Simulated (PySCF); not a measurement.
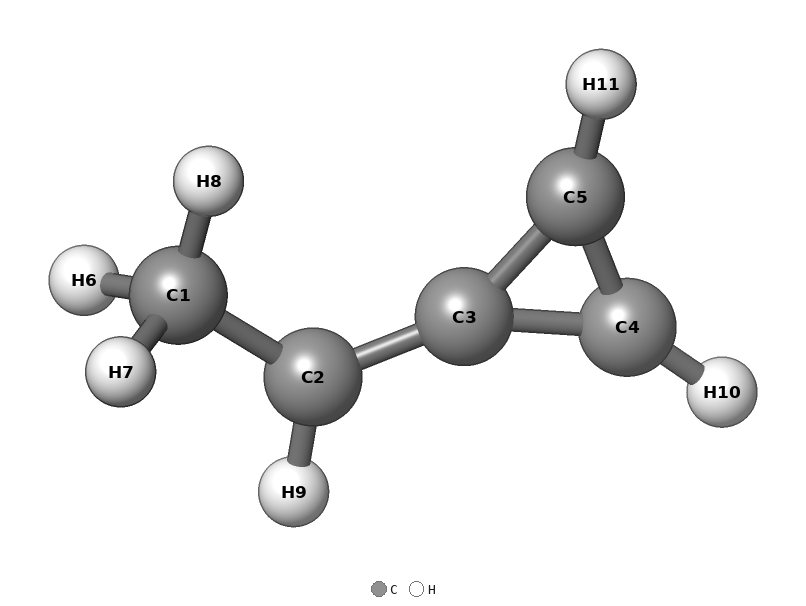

Charge +1, doublet. The geometry was computed by an optimisation with GFN2-xTB. No frequency run is at hand to confirm it as a minimum. Level of theory: UKS B3LYP, pcH-1 on C H, non-relativistic (PySCF 2.14.0). Fermi-contact and spin-dipolar terms alone, no spin-orbit part.

> Which nucleus has the largest dipolar (anisotropic) hyperfine coupling?

13C at C2: principal values −53.4, −52.3, 105.7 MHz.

List the isotropic and dipolar parts for the nuclei with the largest dipolar parts, one of each equivalent set.

```csv
atom,isotope,a_iso (MHz),dipolar part (MHz)
C2,13C,46.3,"−53.4, −52.3, 105.7"
H9,1H,−42.8,"−23.9, −3.7, 27.6"
C5,13C,8.9,"−12.5, −10.8, 23.4"
C3,13C,−23.8,"−15.2, −7.2, 22.5"
C4,13C,7.7,"−11.9, −10.1, 21.9"
H6,1H,133.2,"−5.8, −3.1, 8.8"
H11,1H,−11.8,"−6.2, −2.0, 8.1"
H10,1H,−11.0,"−5.9, −2.0, 7.9"
```

Timing: the PySCF run behind this (11 atoms in its input) needed 13 s on one thread of Intel Xeon 6975P-C, with a peak memory of 0.64 GiB. The host was shared with other jobs.
